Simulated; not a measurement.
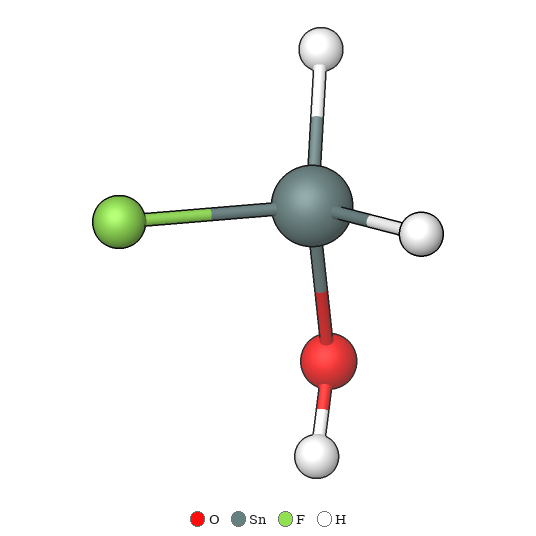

The structure as it stands in the input.

Input:

```yaml
crystal:
  periodic: [false, false, false]
  atoms:
    - {symbol: O, position_ang: [-1.414368, -0.332996, -0.424974]}
    - {symbol: Sn, position_ang: [0.302304, 0.255856, 0.283655]}
    - {symbol: F, position_ang: [1.409127, -1.315052, 0.302142]}
    - {symbol: H, position_ang: [-1.368562, -0.685698, -1.316739]}
    - {symbol: H, position_ang: [1.096130, 1.317147, -0.782063]}
    - {symbol: H, position_ang: [0.017468, 0.696742, 1.891879]}
basis:
  gaussian: {orbitals: def2-SVP}
hamiltonian: {xc: {name: BLYP}, dispersion: d3bjatm}
md: {timestep: 0.5 fs, n_steps: 30, ensemble: nvt_langevin, temperature: 1500, initial_velocities: maxwell_boltzmann, friction: 0.01, seed: 828}
```

It was started with:

```sh
dft run in.yaml --threads 2 --pin off --events-out ev --progress --plain --max-ram 32768MiB --backend cpu
```

Output (its end):

```
mean field -10638.13371667 eV, -390.9442033014 hartree, gradient 1.3e-5 eV, S^2 0.000000; 1 other end points of the search recorded, 0 dependent functions left out
the calculation of the forces begins
reference -10638.13402908 eV, -390.9442147824 hartree; 21, 21 occupied and 48, 48 virtual orbitals, 756 factors
md step    30: t =    15.00 fs  T =   700.6 K  F+E_penalty+E_count = -10638.30908195 eV  E_kin = 0.543323 eV  (28 SCF iters, 3 dispersion substeps)
Total energy: -10638.30939437 eV, -390.9506593378 hartree
Atom 0 at    -1.390906    -0.543961    -0.317461 Å, force    -0.306767     0.171159    -0.369610 eV/Å
Atom 1 at     0.317019     0.302887     0.269186 Å, force    -0.338942    -0.933397     2.521909 eV/Å
Atom 2 at     1.378530    -1.400276     0.322597 Å, force     0.134906     0.873021    -0.431779 eV/Å
Atom 3 at    -1.320309    -0.974756    -1.193255 Å, force     0.004280     0.009144    -0.033592 eV/Å
Atom 4 at     0.789103     1.851772    -0.342204 Å, force     0.292622    -0.185944    -0.477961 eV/Å
Atom 5 at    -0.005545     0.455106     2.093666 Å, force     0.213901     0.066017    -1.208967 eV/Å
Dipole moment:     0.075205     0.501090    -0.398897 e Å
```

The run converged.

Time and hardware: the run behind this (6 atoms in its input) took 20 s of wall time on 2 threads of AMD EPYC 7R13. The host was shared with other jobs. The program was a development build.
